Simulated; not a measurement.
## Electronic structure of C11H14O3SnW (WCp(SnMe3)(CO)3) in real space

Input

```
crystal:
  periodic: [false, false, false]
  atoms:
    - {symbol: W, position_ang: [-1.368103, -0.017199, 0.303340]}
    - {symbol: C, position_ang: [0.065235, 0.048654, 2.232318]}
    - {symbol: C, position_ang: [-0.713830, -1.155136, 2.291766]}
    - {symbol: C, position_ang: [-2.091893, -0.786300, 2.409183]}
    - {symbol: C, position_ang: [-2.164965, 0.654240, 2.417468]}
    - {symbol: C, position_ang: [-0.832809, 1.164432, 2.309269]}
    - {symbol: H, position_ang: [1.159065, 0.105877, 2.187688]}
    - {symbol: H, position_ang: [-0.317207, -2.176963, 2.265716]}
    - {symbol: H, position_ang: [-2.938103, -1.476463, 2.504255]}
    - {symbol: H, position_ang: [-3.077277, 1.253436, 2.518832]}
    - {symbol: H, position_ang: [-0.544209, 2.222094, 2.295508]}
    - {symbol: Sn, position_ang: [1.203708, 0.018518, -1.027482]}
    - {symbol: C, position_ang: [1.056806, 0.005622, -3.192725]}
    - {symbol: C, position_ang: [2.269791, 1.818961, -0.394112]}
    - {symbol: C, position_ang: [2.307059, -1.749694, -0.367415]}
    - {symbol: H, position_ang: [2.069919, 0.016106, -3.640276]}
    - {symbol: H, position_ang: [0.499353, 0.899672, -3.530369]}
    - {symbol: H, position_ang: [0.521648, -0.905267, -3.521201]}
    - {symbol: H, position_ang: [1.675421, 2.711865, -0.667379]}
    - {symbol: H, position_ang: [2.438823, 1.815435, 0.700105]}
    - {symbol: H, position_ang: [3.250407, 1.864090, -0.908655]}
    - {symbol: H, position_ang: [2.454394, -1.735854, 0.729947]}
    - {symbol: H, position_ang: [1.741356, -2.659063, -0.647161]}
    - {symbol: H, position_ang: [3.298371, -1.771642, -0.862634]}
    - {symbol: C, position_ang: [-1.203788, 1.551295, -0.903598]}
    - {symbol: O, position_ang: [-1.123759, 2.529849, -1.548270]}
    - {symbol: C, position_ang: [-3.172367, -0.045257, -0.527841]}
    - {symbol: O, position_ang: [-4.249645, -0.062666, -0.979958]}
    - {symbol: C, position_ang: [-1.160238, -1.580802, -0.901565]}
    - {symbol: O, position_ang: [-1.053174, -2.557842, -1.544743]}
basis:
  gaussian: {orbitals: def2-TZVP, fitting: {mean_field: def2-universal-jkfit}, initial_orbitals: start.molden}
hamiltonian: {xc: pbe0, dispersion: d4}
scf: {omitted_lower_state_checks: [starts]}
output: {orbitals: {seedname: orbitals}}
```

Launched as:

```sh
dft run in.yaml --threads 2 --pin off --events-out ev --progress --plain --max-ram 31744MiB --backend cuda --devices 0, --max-vram 18GiB
```

Geometry: PBE-D4/def2-SVP; core potentials replace the inner electrons of W and Sn.

Computed with an electronic-structure code, RKS PBE0-D4/def2-TZVP.

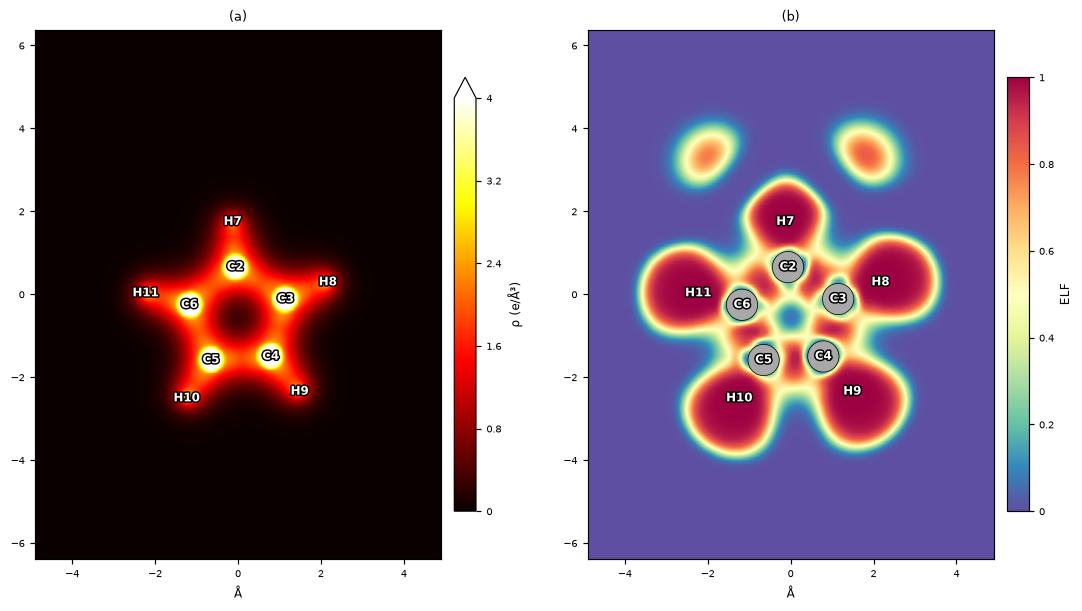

Figure 1. (a) electron density; (b) electron localisation function on the plane of atoms C5, C4 and H9. Grey discs cover the atomic cores in the ELF map.

Q: Read the bonding off the picture.

A:
- The section cuts through C and H sites.
- C–C (1.43 Å): ρ is about 2 e/Å³ halfway; the ELF peaks at about 0.95 between the atoms: localised, covalent bonding.
- C–H (1.10 Å): ρ at the midpoint is about 2 e/Å³; the ELF climbs to about 1 towards the hydrogen, as it does in any bond to H (a covalent bond by its length).

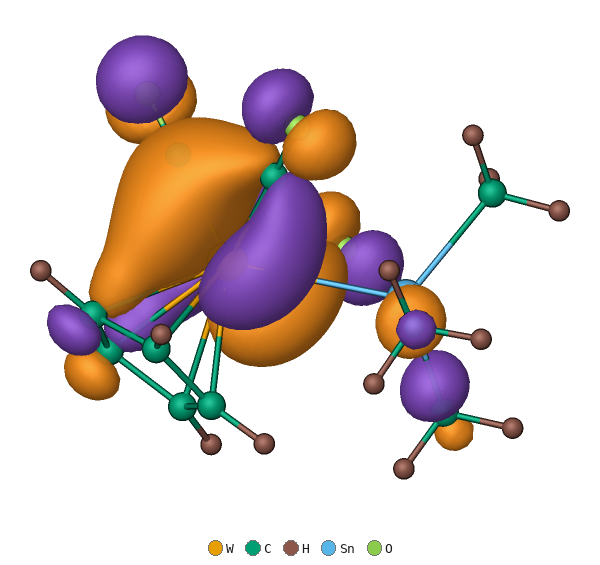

Figure 2. The HOMO−1 at ±0.08 Å⁻³ᐟ² (orange and purple are the two phases), seen at a tilt.

Q: Describe this orbital and give its energy.

A: It lies mainly on W1 (about 45 %), C27 (about 10 %), O28 (about 10 %), C29 (about 5 %) and C25 (about 5 %). Its energy is −6.49 eV.

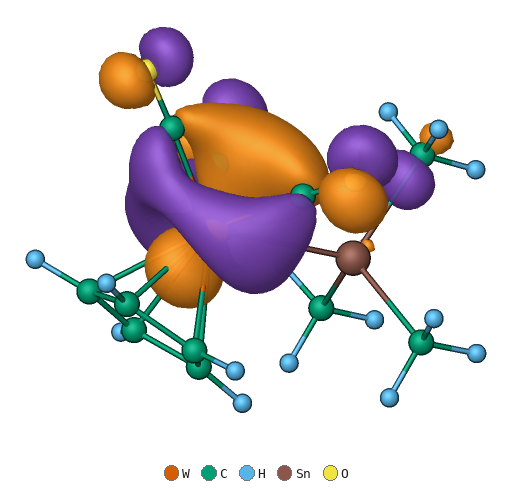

Figure 3. The HOMO at ±0.1 Å⁻³ᐟ² (orange and purple are the two phases), seen at a tilt.

Q: What is the character of this orbital?

A: Its weight (Hirshfeld) is mainly on W1 (about 40 %), C25 (about 10 %), C29 (about 10 %), O26 (about 10 %) and O30 (about 10 %). Its energy is −6.39 eV.

Cost: the PBE0-D4/def2-TZVP single point behind this (30 atoms in its input) took 5.5 s on one NVIDIA H100 GPU, with 2 threads of AMD EPYC 7R13. The host and GPU were shared, and the program was a development build.
